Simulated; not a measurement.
# Amorphous 85TeO₂–15Bi₂O₃ (mol %): pair distribution functions

Amorphous 85TeO₂–15Bi₂O₃ (mol %) at 6.26 g/cm³. 109 atoms were held at 1800 K for 1 ps with the machine-learned potential MACE-MP-0b2 and cooled to 300 K within 6.6 ps, which gives the atoms little time to settle. After that the atoms were relaxed with PBE in the fixed cell. At this density PBE finds a pressure of 2.0 GPa: the cell would rather grow. g(r) compares the number of pairs at each distance with that of a uniform spread of atoms, here smoothed by 0.09 Å.

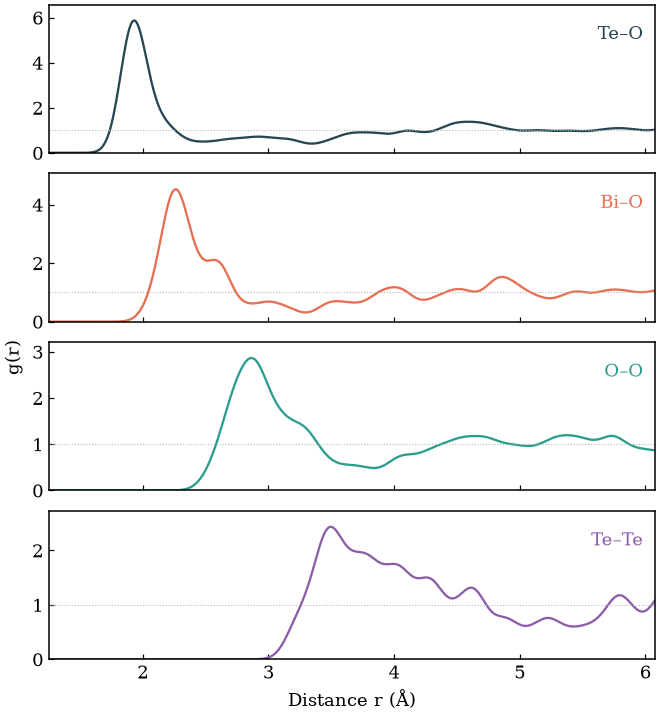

g(r) of Te–O peaks at 1.9 Å. Counted to 2.5 Å, a Te atom has 3.8 O neighbours on average, and 0.1 Å less or more makes that 3.6 or 3.9. g(r) of Bi–O peaks at 2.3 Å. Counted to 3.3 Å, a Bi atom has 6.7 O neighbours on average, and 0.1 Å less or more makes that 6.5 or 6.8. The curves end at 6.1 Å, half the width of the periodic box.

Values given without a source come from calculations.

Measured cost: 11 min on 4 threads of Arm Neoverse V2, shared host (relaxation of atoms, PBE, Bi10Te28O71, 109 atoms, k-mesh 1×1×1, cutoff 420 eV).
